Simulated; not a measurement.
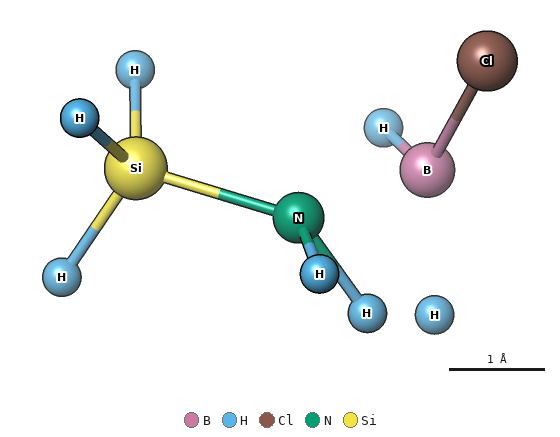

*The input geometry (ball-and-stick view, seen at a tilt).*

## BSiNH7Cl: geometry relaxation

- system: BSiNH7Cl
- method: RKS PBE-D4/def2-SVP

The input holds or restrains some coordinates. It belongs to a series of runs on one base structure; here: pulled along the bonds that form and break, towards end B.

Output
```
The last accepted step is kept in [file] (removed where the run ends without a failure and the disk answers)
Engine: dft, aarch64-unknown-linux-gnu
Functional definition: PBE
  parameter kappa = 0.804
  parameter beta = 0.06672455060314922
  exchange = pbe_x(kappa = kappa, mu = beta*pi^2/3)
  correlation = pbe_c(beta = beta)
1123 factors; their error is unknown
mean field evaluation 1: about -22650.5000 eV, gradient 5.7e1 eV
mean field evaluation 2: about -22606.7423 eV, gradient 1.3e2 eV
mean field evaluation 4: about -22657.0129 eV, gradient 1.4e1 eV
mean field evaluation 8: about -22657.6464 eV, gradient 2.6e-1 eV
mean field evaluation 16: about -22657.5800 eV, gradient 2.4e-4 eV
mean field -22657.57998739 eV, -832.6507066772 hartree, gradient 1.6e-5 eV, S^2 0.000000; 0 other end points of the search recorded, 0 dependent functions left out
the calculation of the forces begins
reference -22657.58002449 eV, -832.6507080408 hartree; 25, 25 occupied and 74, 74 virtual orbitals, 1123 factors
relax step   1: F+E_penalty+E_count = -22657.82031820 eV  Δ(F+E_penalty+E_count) = +0.000e0 eV  max|allowed force component| = 3.914e0 eV/Å  E_restraint = 26.79621306 eV  max|allowed force component, restraints' pulls added| = 2.487e1 eV/Å  Δτ_max = 0.0000 Å  (29 SCF iters, accepted)
  distance B 0 - N 4 = 1.8500 Å
  distance H 10 - H 1 = 0.8981 Å
  distance B 0 - H 1 = 1.5400 Å
  distance H 10 - N 4 = 1.3023 Å
these checks for a lower state are left out or cut short: starts, cluster_reference, orbital_swaps, neighbouring_geometries, increment
1123 factors; their error is unknown
mean field -22657.94609498 eV, -832.6641608830 hartree, gradient 1.3e-5 eV, S^2 0.000000; 0 other end points of the search recorded, 0 dependent functions left out
[... from here on the field's lines of each further geometry are left out, up to the last ...]
relax step   2: F+E_penalty+E_count = -22658.18442228 eV  Δ(F+E_penalty+E_count) = -3.641e-1 eV  max|allowed force component| = 4.999e0 eV/Å  E_restraint = 11.50587928 eV  max|allowed force component, restraints' pulls added| = 1.636e1 eV/Å  Δτ_max = 0.1945 Å  (41 SCF iters, accepted)
relax step   3: F+E_penalty+E_count = -22659.20165322 eV  Δ(F+E_penalty+E_count) = -1.017e0 eV  max|allowed force component| = 5.099e0 eV/Å  E_restraint = 2.93024846 eV  max|allowed force component, restraints' pulls added| = 9.031e0 eV/Å  Δτ_max = 0.1950 Å  (33 SCF iters, accepted)
relax step   4: F+E_penalty+E_count = -22660.36626638 eV  Δ(F+E_penalty+E_count) = -1.165e0 eV  max|allowed force component| = 3.303e0 eV/Å  E_restraint = 0.23972591 eV  max|allowed force component, restraints' pulls added| = 3.018e0 eV/Å  Δτ_max = 0.1947 Å  (33 SCF iters, accepted)
relax step   5: F+E_penalty+E_count = -22661.01826678 eV  Δ(F+E_penalty+E_count) = -6.520e-1 eV  max|allowed force component| = 2.190e0 eV/Å  E_restraint = 0.16064550 eV  max|allowed force component, restraints' pulls added| = 2.552e0 eV/Å  Δτ_max = 0.1947 Å  (33 SCF iters, accepted)
relax step   6: F+E_penalty+E_count = -22661.26088487 eV  Δ(F+E_penalty+E_count) = -2.426e-1 eV  max|allowed force component| = 2.284e0 eV/Å  E_restraint = 0.14312378 eV  max|allowed force component, restraints' pulls added| = 2.213e0 eV/Å  Δτ_max = 0.1942 Å  (29 SCF iters, accepted)
relax step   7: F+E_penalty+E_count = -22661.44983949 eV  Δ(F+E_penalty+E_count) = -1.890e-1 eV  max|allowed force component| = 1.964e0 eV/Å  E_restraint = 0.14330378 eV  max|allowed force component, restraints' pulls added| = 6.082e-1 eV/Å  Δτ_max = 0.1947 Å  (29 SCF iters, accepted)
relax step   8: F+E_penalty+E_count = -22661.54275310 eV  Δ(F+E_penalty+E_count) = -9.291e-2 eV  max|allowed force component| = 1.965e0 eV/Å  E_restraint = 0.14366683 eV  max|allowed force component, restraints' pulls added| = 4.833e-1 eV/Å  Δτ_max = 0.2000 Å  (27 SCF iters, accepted)
the calculation of the forces begins
reference -22661.35622920 eV, -832.7894810041 hartree; 25, 25 occupied and 74, 74 virtual orbitals, 1123 factors
relax step   9: F+E_penalty+E_count = -22661.57966623 eV  Δ(F+E_penalty+E_count) = -3.691e-2 eV  max|allowed force component| = 2.166e0 eV/Å  E_restraint = 0.13474443 eV  max|allowed force component, restraints' pulls added| = 1.189e-1 eV/Å  Δτ_max = 0.1823 Å  (27 SCF iters, accepted)
  distance B 0 - N 4 = 1.4799 Å
  distance H 10 - H 1 = 0.7215 Å
  distance B 0 - H 1 = 2.4030 Å
  distance H 10 - N 4 = 2.2712 Å
1123 factors; their error is unknown
mean field evaluation 96: about -22661.3562 eV, gradient 1.3e-4 eV
```

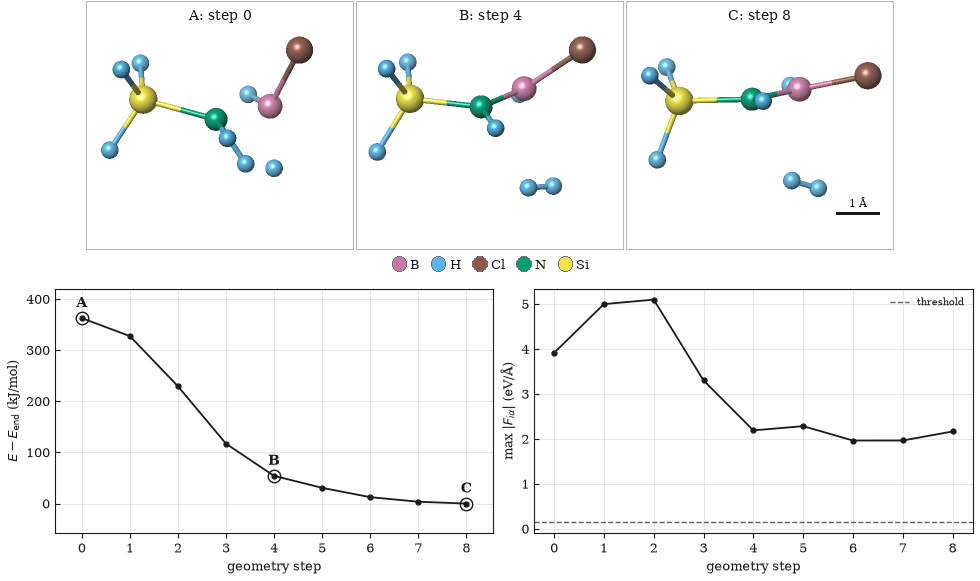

*Frames of the restrained relaxation (ball-and-stick view, seen at a tilt) above the curves, on which the letters mark them (the first geometry is step 0 here and step 1 in the log).*

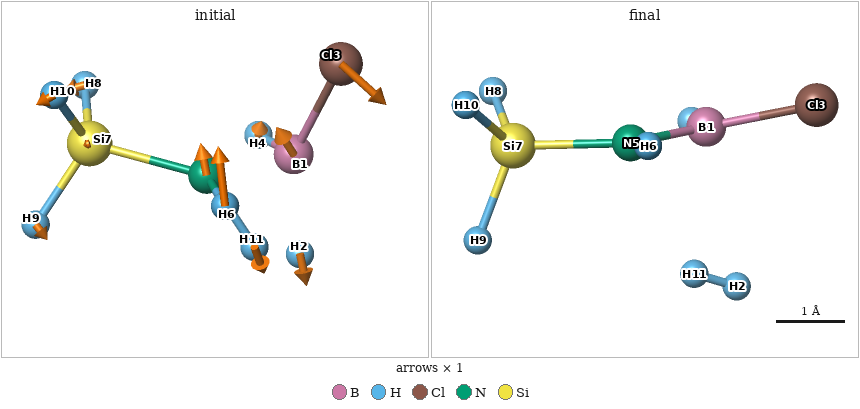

*Before (left) and after (right) the restrained relaxation, at one scale (ball-and-stick view, seen at a tilt). The orange arrows give the displacements, at true length.*

Cl3 moves most after the best rigid fit: 0.91 Å. By element the largest moves are Cl 0.91 Å, H 0.90 Å, B 0.61 Å, N 0.49 Å, Si 0.10 Å. Distances before and after: N5–H11 1.302 → 2.271 Å, B1–N5 1.850 → 1.480 Å, H2–H11 0.898 → 0.721 Å, B1–Cl3 1.860 → 1.776 Å. Among the angles that change: H6–N5–Si7 120.0° → 115.6°, N5–Si7–H9 109.5° → 112.8°, N5–Si7–H10 109.5° → 107.2°. Over 8 geometry steps the energy falls by 362.7 kJ/mol. Largest force component: 3.9 eV/Å at the start, 2.2 eV/Å at the end. (Atoms are counted from 1 in the order of the input.)

```
mean field -22661.35619205 eV, -832.7894796388 hartree, gradient 7.4e-6 eV, S^2 0.000000; 1 other end points of the search recorded, 0 dependent functions left out
the calculation of the forces begins
reference -22661.35622920 eV, -832.7894810041 hartree; 25, 25 occupied and 74, 74 virtual orbitals, 1123 factors
Total energy: -22661.57970338 eV, -832.7976935288 hartree
Atom 0 at     0.307722     0.436151    -0.303406 Å, force     0.412910     2.165971     0.230346 eV/Å
Atom 1 at    -0.176617    -0.195580     1.963912 Å, force    -0.105122    -1.938019     0.627488 eV/Å
Atom 2 at     1.691560    -0.675159    -0.353296 Å, force    -0.113792     0.086944     0.065639 eV/Å
Atom 3 at    -0.766990     0.075061    -0.720305 Å, force    -0.073408    -0.076575     0.007748 eV/Å
Atom 4 at     0.497517     1.842491     0.116508 Å, force    -0.052387    -1.736524    -0.847697 eV/Å
Atom 5 at     1.440519     2.079445     0.443921 Å, force     0.040460    -0.043818    -0.001229 eV/Å
Atom 6 at    -0.623750     3.203045    -0.031463 Å, force    -0.018823    -0.002803    -0.023811 eV/Å
Atom 7 at    -1.580854     2.952437    -1.156257 Å, force    -0.030010    -0.055933    -0.004860 eV/Å
Atom 8 at    -1.406432     3.454542     1.232211 Å, force     0.021809    -0.036027     0.000736 eV/Å
Atom 9 at     0.197288     4.426635    -0.326339 Å, force     0.003336     0.019321     0.016667 eV/Å
Atom 10 at    -0.170062     0.513931     1.833314 Å, force    -0.084973     1.617463    -0.071028 eV/Å
Dipole moment:     0.019518     0.300732     0.110812 e Å
```

Trajectory as extended XYZ (Å, eV, eV/Å), 9 frames, from step=1 to step=9
```
11
Properties=species:S:1:pos:R:3:forces:R:3 step=1 energy=-22657.82032
B     0.0000    0.0000    0.0000    3.5147   3.4269   1.6458
H     0.0000    0.0000    1.5400   -0.5097  -3.9142  -0.8171
Cl    1.6108    0.0000   -0.9300   -0.6590  -1.8110  -0.0675
H    -1.0305    0.0000   -0.5950   -0.6254  -0.3553   0.2288
N     0.3946    1.7107    0.5833   -1.1592   0.9464   1.1251
H     1.1678    1.8639    1.2920    0.1658   0.2690  -1.6919
Si   -0.5450    3.1307   -0.0595    0.9781  -1.0596   0.9970
H    -1.3242    2.7137   -1.2216   -0.3215  -0.4182  -0.5605
H    -1.4455    3.6285    0.9763   -0.6129   0.4222   0.5157
H     0.3801    4.1907   -0.4498    0.5003   0.6469  -0.2081
H     0.2018    0.8748    1.5631   -1.2711   1.8468  -1.1674
11
Properties=species:S:1:pos:R:3:forces:R:3 step=2 energy=-22658.18442
B     0.0421    0.1232   -0.1213    3.2772   4.9990   0.9031
H     0.0002   -0.0267    1.7327   -0.2863  -2.5091   0.3410
Cl    1.6311   -0.0261   -0.9533   -0.5635  -1.8887  -0.1290
H    -1.0418   -0.0028   -0.6011   -0.4648  -0.7057   0.3832
N     0.4153    1.7491    0.4611   -0.6904  -0.2150   0.6929
H     1.1567    1.8679    1.2497   -1.1296  -0.1884  -2.0413
Si   -0.5467    3.1408   -0.0610    1.0348  -0.9625   0.4847
H    -1.3276    2.7095   -1.2277   -0.3653  -0.2353  -0.4985
H    -1.4527    3.6332    0.9830   -0.5655   0.3987   0.4610
H     0.3859    4.2001   -0.4526    0.3086   0.7923  -0.2080
H     0.1474    0.7448    1.6894   -0.5552   0.5148  -0.3890
11
Properties=species:S:1:pos:R:3:forces:R:3 step=3 energy=-22659.20165
B     0.0895    0.2778   -0.2302    1.4902   5.0988   0.2809
H    -0.0100   -0.0630    1.8738   -0.5593  -3.4287   0.8944
Cl    1.6338   -0.0562   -0.9602    0.3726  -2.1088  -0.4665
H    -1.0435   -0.0160   -0.5909    0.4275  -0.4193   0.4166
N     0.4427    1.7867    0.3320    0.1164  -2.0593   1.8249
H     1.1259    1.8600    1.2162   -1.5245  -0.1586  -2.8110
Si   -0.5398    3.1389   -0.0626    0.0290   0.0613  -0.0705
H    -1.3332    2.7077   -1.2334   -0.3306  -0.0680  -0.3825
H    -1.4582    3.6372    0.9874   -0.3708   0.2651   0.3850
H     0.3874    4.2119   -0.4562    0.2021   0.7231  -0.1520
H     0.1153    0.6280    1.8228    0.1472   2.0944   0.0807
11
Properties=species:S:1:pos:R:3:forces:R:3 step=4 energy=-22660.36627
B     0.1281    0.4479   -0.3168    0.8985   2.6001   0.2530
H    -0.0291   -0.1361    1.9693   -0.5394  -3.3026   0.4390
Cl    1.6544   -0.1294   -0.9699    0.0791  -1.4783  -0.2593
H    -1.0136   -0.0176   -0.5710    0.9929   0.3248   0.2174
N     0.4685    1.8117    0.2782   -1.2773  -2.1188   0.2012
H     1.0729    1.8554    1.1099    0.3314  -0.0620  -0.7063
Si   -0.5410    3.1454   -0.0652   -0.4804   0.7857  -0.3910
H    -1.3430    2.7096   -1.2421   -0.2153   0.0320  -0.1999
H    -1.4660    3.6444    0.9970   -0.1469   0.0774   0.2683
H     0.3883    4.2324   -0.4594    0.0391   0.5418  -0.0875
H     0.0903    0.5491    1.9688    0.3184   2.6000   0.2652
11
Properties=species:S:1:pos:R:3:forces:R:3 step=5 energy=-22661.01827
B     0.1848    0.5064   -0.3419    0.7774   1.4269   0.2372
H    -0.0321   -0.2369    1.9548   -0.1440  -1.6730   0.1164
Cl    1.6609   -0.3227   -0.9478   -0.5053  -0.1949   0.3904
H    -0.9305    0.0214   -0.5663    0.5158   0.3061  -0.0845
N     0.4059    1.8311    0.2837    1.3467  -1.8039   1.3381
H     1.1898    1.9109    1.0471   -1.4227  -0.1109  -2.1896
Si   -0.5803    3.1986   -0.0858   -0.3536   0.4888  -0.2239
H    -1.3890    2.7456   -1.2619   -0.1329   0.1316  -0.0494
H    -1.4892    3.6756    1.0139   -0.0161   0.0365   0.0806
H     0.3540    4.3048   -0.4716   -0.0824   0.2328  -0.0284
H     0.0355    0.4784    2.0746    0.0171   1.1599   0.4131
11
Properties=species:S:1:pos:R:3:forces:R:3 step=6 energy=-22661.26088
B     0.2421    0.5050   -0.3195   -0.6465   2.2621   0.7460
H    -0.0207   -0.2954    1.9371   -0.0447  -1.4670   0.0927
Cl    1.6189   -0.4099   -0.8433    0.6919  -0.4965   0.0903
H    -0.8625    0.0573   -0.5949    0.1719   0.2564  -0.0534
N     0.3939    1.8349    0.3442   -2.0060  -2.2844  -2.2370
H     1.2127    1.9590    0.8603    2.2133   0.4654   0.9906
Si   -0.5881    3.2185   -0.0801   -0.2495   0.1187  -0.0946
H    -1.4117    2.7779   -1.2571   -0.0484   0.1177   0.0470
H    -1.4939    3.6938    1.0277    0.0270   0.0130   0.0078
H     0.3249    4.3508   -0.4697   -0.0549   0.0367   0.0074
H    -0.0058    0.4211    2.0941   -0.0541   0.9778   0.4032
11
Properties=species:S:1:pos:R:3:forces:R:3 step=7 energy=-22661.44984
B     0.2252    0.5196   -0.3057    0.5246   1.5314   0.6035
H     0.0014   -0.3489    1.9229    0.0173  -1.6144   0.1317
Cl    1.6544   -0.5149   -0.6832   -0.5281   0.3845   0.3409
H    -0.8759    0.1135   -0.6362    0.1877   0.1442  -0.0936
N     0.3865    1.8474    0.3402    0.2652  -1.9645  -1.1054
H     1.3047    2.0064    0.7771   -0.0701   0.0834  -0.2164
Si   -0.6110    3.2297   -0.0752   -0.2164   0.2533  -0.1003
H    -1.4517    2.8082   -1.2456   -0.0544   0.0755   0.0518
H    -1.4978    3.7081    1.0459    0.0303  -0.0414   0.0152
H     0.2911    4.3703   -0.4691   -0.0335  -0.0087   0.0102
H    -0.0169    0.3736    2.0277   -0.1226   1.1569   0.3624
11
Properties=species:S:1:pos:R:3:forces:R:3 step=8 energy=-22661.54275
B     0.2750    0.4966   -0.3134    0.5317   1.9047   0.4390
H    -0.0905   -0.2578    1.9375   -0.0418  -1.6917   0.3229
Cl    1.6453   -0.6320   -0.5213   -0.2984   0.2365   0.1810
H    -0.8236    0.1720   -0.7226    0.1142   0.0109   0.0253
N     0.4875    1.8565    0.2382   -0.2586  -1.9651  -1.0862
H     1.4212    2.0438    0.6217   -0.0490   0.0767  -0.0892
Si   -0.6355    3.1946   -0.0415    0.2242   0.1364  -0.0984
H    -1.5226    2.8155   -1.1931   -0.0110   0.0348   0.0874
H    -1.4759    3.5814    1.1488    0.0290  -0.0996   0.0177
H     0.2325    4.3718   -0.3990   -0.1227   0.0754  -0.0112
H    -0.1035    0.4704    1.9434   -0.1176   1.2809   0.2118
11
Properties=species:S:1:pos:R:3:forces:R:3 step=9 energy=-22661.57967
B     0.3077    0.4362   -0.3034    0.4129   2.1660   0.2303
H    -0.1766   -0.1956    1.9639   -0.1051  -1.9380   0.6275
Cl    1.6916   -0.6752   -0.3533   -0.1138   0.0869   0.0656
H    -0.7670    0.0751   -0.7203   -0.0734  -0.0766   0.0077
N     0.4975    1.8425    0.1165   -0.0524  -1.7365  -0.8477
H     1.4405    2.0794    0.4439    0.0405  -0.0438  -0.0012
Si   -0.6238    3.2030   -0.0315   -0.0188  -0.0028  -0.0238
H    -1.5809    2.9524   -1.1563   -0.0300  -0.0559  -0.0049
H    -1.4064    3.4545    1.2322    0.0218  -0.0360   0.0007
H     0.1973    4.4266   -0.3263    0.0033   0.0193   0.0167
H    -0.1701    0.5139    1.8333   -0.0850   1.6175  -0.0710
```

This output came from the following input.

Input file
```yaml
crystal:
  periodic: [false, false, false]
  atoms:
    - { symbol: B, position_ang: [0.0, 0.0, 0.0] }
    - { symbol: H, position_ang: [0.0, 0.0, 1.54] }
    - { symbol: Cl, position_ang: [1.6108, 0.0, -0.93] }
    - { symbol: H, position_ang: [-1.0305, 0.0, -0.595] }
    - { symbol: "N", position_ang: [0.3946, 1.7107, 0.5833] }
    - { symbol: H, position_ang: [1.1678, 1.8639, 1.292] }
    - { symbol: Si, position_ang: [-0.545, 3.1307, -0.0595] }
    - { symbol: H, position_ang: [-1.3242, 2.7137, -1.2216] }
    - { symbol: H, position_ang: [-1.4455, 3.6285, 0.9763] }
    - { symbol: H, position_ang: [0.3801, 4.1907, -0.4498] }
    - { symbol: H, position_ang: [0.2018, 0.8748, 1.5631] }
basis:
  gaussian: { orbitals: def2-SVP }
hamiltonian:
  xc: pbe
  dispersion: d4
relax:
  f_tol: 0.15
  max_steps: 25
  restrain:
    - { distance: [0, 4], at: 1.55, k: 30.0 }
    - { distance: [10, 1], at: 0.66, k: 30.0 }
    - { distance: [0, 1], at: 2.39, k: 30.0 }
    - { distance: [10, 4], at: 2.26, k: 30.0 }
```

Run as:
```bash
dft run input.yaml --threads 2 --pin off --max-ram 3072MiB --backend cpu --events-out ev --progress --plain --runs-dir out
```

Results in brief

- outcome: converged under the restraints of the input
- total energy: −22661.5797 eV
- mean-field energy: −22661.3562 eV
- largest force (length of the vector) at the end, held atoms and coordinates included: 2.217 eV/Å
- hardware: 2 threads of Arm Neoverse V1, 24 GiB of memory available, shared host
- wall time: 21 s (CPU time 40 s)
- peak memory: 0.15 GiB
